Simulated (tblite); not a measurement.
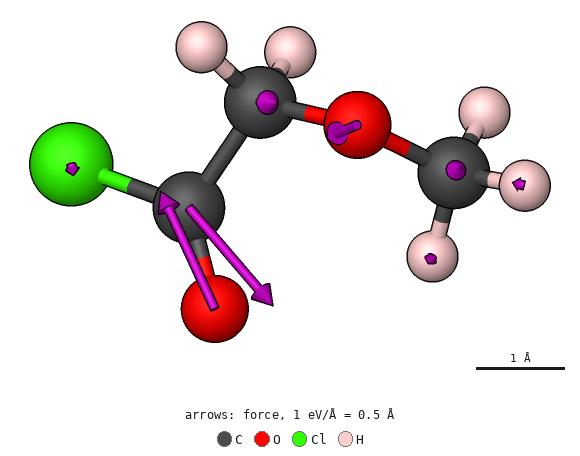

Starting geometry of C$_{3}$H$_{5}$ClO$_{2}$ with the computed forces as purple arrows. The picture is a ball-and-stick view, seen at a tilt.

The calculation used GFN2-xTB geometry optimisation, gas phase (tblite 0.8.0). 

Q: Is this structure relaxed? If not, where do the atoms go?

A: It isn't relaxed: the largest force vector, on a C atom, is 3.15 eV/Å. The final displacements follow the starting forces only in part (cosine between the two patterns 0.45). After 36 geometry steps the energy has fallen by 16.9 kJ/mol. The largest move after the best rigid fit is that of a C atom, 0.083 Å. By element the largest moves are C 0.083 Å, H 0.058 Å, O 0.048 Å, Cl 0.042 Å. Near-neighbour distances that change, for instance: C–O 1.224 → 1.181 Å, C–O 1.438 → 1.394 Å, C–Cl 1.742 → 1.775 Å, C–C 1.530 → 1.509 Å. Among the angles between lasting bonds that change: C–C–O 123.8° → 129.2°, O–C–Cl 125.1° → 120.4°, O–C–C 117.1° → 113.7°.
